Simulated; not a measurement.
# CH2NP (SMILES NC#P) at 3 levels

Aim: a comparison of 3 runs (HSE06/STO-3G, wB97M-V/STO-3G, UMP2/STO-3G) of CH2NP. 

The calculation is run with an electronic-structure code.

79 further runs of the same task are left out: 14 that didn't finish, 65 set aside as unsound or not needed.

### Step 1. Starting point

The species is CH2NP (5 atoms), meant as a singlet with charge 0. SMILES: `NC#P`. The P3–C2 distance was set to 3.895 Å, away from the relaxed value. At this shape a bond of the SMILES string is far longer than usual.

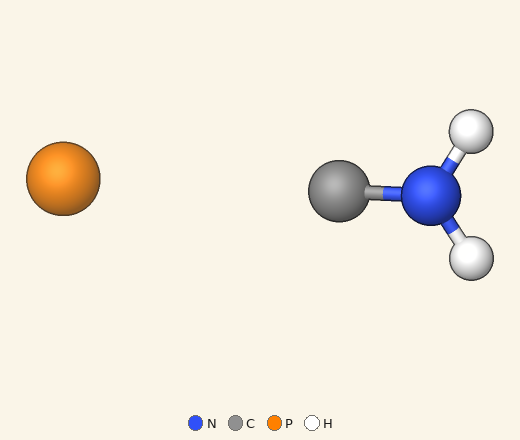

Viewed from a chosen angle; nitrogen blue, carbon grey, phosphorus orange, hydrogen white.

### Step 2. A single-point energy at HSE06/STO-3G (run 1)

Contents of run.yaml:

```yaml
crystal:
  periodic: [false, false, false]
  atoms:
    - {symbol: "N", position_ang: [-1.493587, 2.151284, -1.433980]}
    - {symbol: C, position_ang: [-0.849777, 1.192684, -0.786010]}
    - {symbol: P, position_ang: [1.223400, -1.594860, 0.975620]}
    - {symbol: H, position_ang: [-2.290187, 1.886144, -1.995990]}
    - {symbol: H, position_ang: [-1.565427, 3.054804, -0.987530]}
basis:
  gaussian: {orbitals: STO-3G}
hamiltonian: {xc: {name: HSE06}}
accuracy: high
```

The run is started by

```console
dft run run.yaml --threads 1 --pin off --max-ram 2610MiB --events-out events.jsonl --progress --plain --runs-dir runs
```

What it wrote:

```text
Warning: RAYON_NUM_THREADS=1 ignored (pool sized by the plan → 1); use --threads N
Functional definition: HSE06
  name "HSE06"
  parameter a = 0.25
  parameter omega = 0.11/bohr
  exchange = pbe_x - a*pbe_x_sr(omega) + a*exact_x_sr(omega)
  correlation = pbe_c
329 factors; integrals over basis functions are off by at most 1.5e-8 eV
69 factors; integrals over basis functions are off by at most 7.3e-10 eV
mean field evaluation 1: about -11680.8156 eV, gradient 2.5e1 eV
mean field evaluation 2: about -11586.4653 eV, gradient 5.5e1 eV
mean field evaluation 4: about -11680.6741 eV, gradient 1.8e1 eV
mean field evaluation 8: about -11682.3449 eV, gradient 1.5e1 eV
mean field evaluation 16: about -11690.8917 eV, gradient 1.3e-3 eV
mean field evaluation 32: about -11690.4089 eV, gradient 9.1e0 eV
mean field evaluation 64: about -11690.8472 eV, gradient 1.2e-1 eV
mean field -11690.89169993 eV, -429.6323456014 hartree, gradient 3.1e-8 eV, S^2 0.000000; 7 other end points of the search recorded, 0 dependent functions left out
reference -11690.89170211 eV, -429.6323456817 hartree; 15, 15 occupied and 6, 6 virtual orbitals, 329 factors
Total energy: -11690.89170211 eV, -429.6323456817 hartree
```

Run time: 3.6 s. Hardware: 1 thread of Arm Neoverse V2, shared host; peak memory 0.095 GiB.

### Step 3. The energy at wB97M-V/STO-3G (run 2)

Contents of in.yaml:

```yaml
crystal:
  periodic: [false, false, false]
  atoms:
    - {symbol: "N", position_ang: [-1.493587, 2.151284, -1.433980]}
    - {symbol: C, position_ang: [-0.849777, 1.192684, -0.786010]}
    - {symbol: P, position_ang: [1.223400, -1.594860, 0.975620]}
    - {symbol: H, position_ang: [-2.290187, 1.886144, -1.995990]}
    - {symbol: H, position_ang: [-1.565427, 3.054804, -0.987530]}
basis:
  gaussian: {orbitals: STO-3G}
hamiltonian: {xc: {name: wB97M-V}}
accuracy: high
```

The run is started by

```console
dft run in.yaml --threads 1 --pin off --max-ram 2610MiB --events-out events.jsonl --progress --plain --runs-dir runs
```

What it wrote, shortened:

```text
Warning: RAYON_NUM_THREADS=1 ignored (pool sized by the plan → 1); use --threads N
Functional definition: wB97M-V
  name "wB97M-V"
[...]
  gx(w, u) = 1 - cx + cx01*u + cx10*w
  gss(w, u) = css00 + css04*u^4 + css10*w + css20*w^2 + css43*w^4*u^3
  gos(w, u) = cos00 + cos10*w + (cos20 + cos21*u)*w^2 + (cos60 + cos61*u)*w^6
[...]
      + integral(e_c_pw_mod_opposite_spin*gos(b97_w_opposite, b97_u_opposite)) + vv10(b, c)
329 factors; integrals over basis functions are off by at most 1.5e-8 eV
157 factors; integrals over basis functions are off by at most 2.4e-9 eV
[...]
mean field -11697.24630296 eV, -429.8658729553 hartree, gradient 8.2e-9 eV, S^2 0.000000; 6 other end points of the search recorded, 0 dependent functions left out
reference -11697.24630568 eV, -429.8658730553 hartree; 15, 15 occupied and 6, 6 virtual orbitals, 329 factors
Total energy: -11697.24630568 eV, -429.8658730553 hartree
```

Run time: 28 s. Hardware: 1 thread of Arm Neoverse V2, shared host; peak memory 0.27 GiB.

### Step 4. A single-point energy at UMP2/STO-3G (run 3)

Contents of molecule.yaml:

```yaml
crystal:
  periodic: [false, false, false]
  atoms:
    - {symbol: "N", position_ang: [-1.493587, 2.151284, -1.433980]}
    - {symbol: C, position_ang: [-0.849777, 1.192684, -0.786010]}
    - {symbol: P, position_ang: [1.223400, -1.594860, 0.975620]}
    - {symbol: H, position_ang: [-2.290187, 1.886144, -1.995990]}
    - {symbol: H, position_ang: [-1.565427, 3.054804, -0.987530]}
basis:
  gaussian:
    orbitals: STO-3G
magnetization:
  spin_polarized: true
  initial_magnetization: 0
correlation:
  method: mp2
  frozen_orbitals: {C: 1, H: 0, "N": 1, P: 5}
accuracy: high
```

The run is started by

```console
dft run molecule.yaml --threads 1 --pin off --max-ram 2610MiB --events-out events.jsonl --progress --plain --runs-dir runs
```

What it wrote, shortened:

```text
Warning: RAYON_NUM_THREADS=1 ignored (pool sized by the plan → 1); use --threads N
Functional definition: HF
  name "HF"
[...]
329 factors; integrals over basis functions are off by at most 1.5e-8 eV
[...]
mean field -11672.94806513 eV, -428.9729291851 hartree, gradient 4.2e-12 eV, S^2 2.008694; 14 other end points of the search recorded, 0 dependent functions left out
7 core orbitals not correlated: weight in the atoms' cores, before any rotation towards them, 1.000 or more for the frozen orbitals, at most 0.000 for the correlated occupied ones
reference -11672.94806513 eV, -428.9729291851 hartree; 8, 8 occupied and 6, 6 virtual orbitals, 329 factors
second order -2.16039716 eV of doubles, -0.00000000 eV of singles
Total energy: -11675.10846229 eV, -429.0523223163 hartree
```

It took 1.3 s on 1 thread of Arm Neoverse V2, shared host.

### Step 5. Overview of the runs

```tsv
run	level	frozen core orbitals	energy (Eh)	wall time
1	HSE06/STO-3G	–	-429.632346	3.6 s
2	wB97M-V/STO-3G	–	-429.865873	28 s
3	UMP2/STO-3G	7	-429.052322	1.3 s
```

### Step 6. What came out

```
                                          quantity          value
                               run 3: total energy  -429.05232 Eh
run 3: correlation energy (7 core orbitals frozen)      -79.4 mEh
          run 3: ⟨S²⟩ of the reference determinant          2.009
```

Totals of different functionals can't be ranked against each other. In runs 1, 2, 3 the basis is minimal, so the values are rough. In runs 1, 2 a closed-shell determinant meets a far-stretched bond, which it describes badly. Spin contamination of the reference: run 3 ⟨S²⟩ = 2.01. Where it is this large, the reference is a mixture of spin states, and values that rest on it are in doubt. All runs together took 33 s, the longest 28 s.
